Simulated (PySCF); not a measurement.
**CH$_{8}$FNSi$_{2}$ (SMILES C[SiH2]N[SiH2]F): density, localisation and related maps**

```xyz
13

C    -1.6988    0.5627    0.4043
Si   -0.8951   -0.7642   -0.6772
N     0.8031   -0.7758   -0.3108
Si    1.8296    0.4558    0.3144
F     3.3005   -0.1992    0.2941
H    -2.7686    0.6162    0.2266
H    -1.5487    0.3548    1.4595
H    -1.2795    1.5437    0.1999
H    -1.3983   -2.1086   -0.3703
H    -1.1107   -0.4544   -2.0995
H     1.2931   -1.5985   -0.6260
H     1.5511    0.7410    1.7134
H     1.9179    1.6271   -0.5461
```

Geometry: GFN2-xTB.

These are results of PBE0/pcSseg-1, SCF density, gas phase, non-relativistic in PySCF 2.14.0, not measurements.

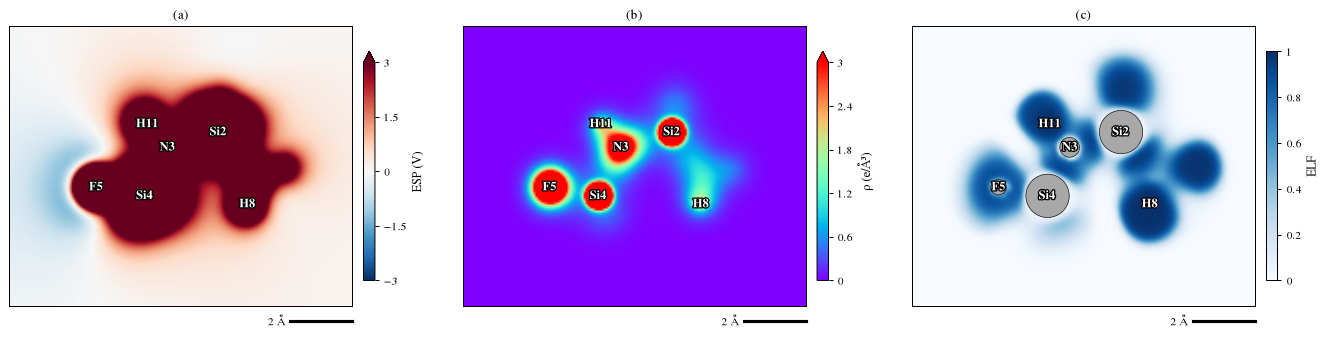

Figure 1. (a) molecular electrostatic potential; (b) electron density; (c) ELF on the plane of atoms N3, Si4 and F5. Grey discs cover the atomic cores in the ELF map.

### What does the map show?

Atoms in the plane: Si, N, F and H.
Si–F (1.61 Å): the density is about 1.1 e/Å³ at the midpoint; the ELF peaks at about 0.85 in the valence shell of F, 0.6 Å from its nucleus, and is about 0.50 at the midpoint.
Si–N (1.72 Å): ρ is about 1.1 e/Å³ halfway; the ELF peaks at about 0.90 between the atoms; a polar covalent bond.
N–H (1.01 Å): the density is about 2.8 e/Å³ at the midpoint; the ELF climbs to about 1 towards the hydrogen, as it does in any bond to H (a covalent bond by its length).
The ELF also peaks beside F5, away from the bonds: lone-pair regions.
In this plane, outside the dense part of the molecule, the potential is most negative (−1.3 V) near F5.

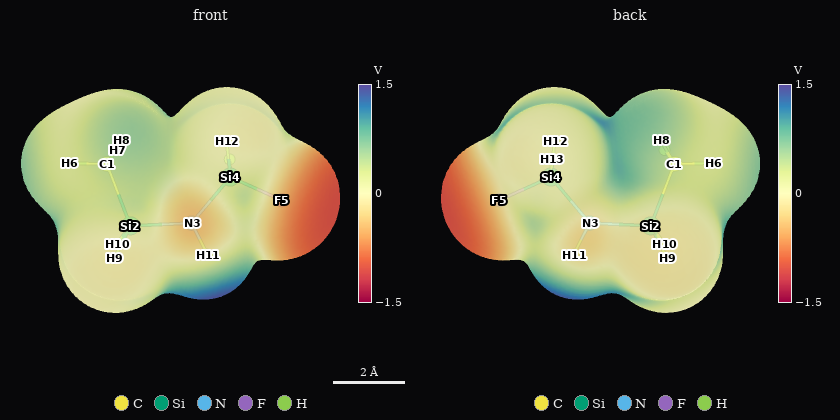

Figure 2. The electrostatic potential painted on the density surface at 0.001 e/bohr³, seen from the front and from behind; the colour scale runs from red (negative) to blue (positive).

### Where is the surface potential most negative and most positive?

The most negative region (about −1.0 V) lies over F5, the most positive (about +1.4 V) over H11.

Run time: the PBE0/pcSseg-1 NMR shielding run behind this (13 atoms in its input) took 35 s (wall time) on one thread of Arm Neoverse N1, with a peak memory of 0.69 GiB. The host was shared with other jobs.
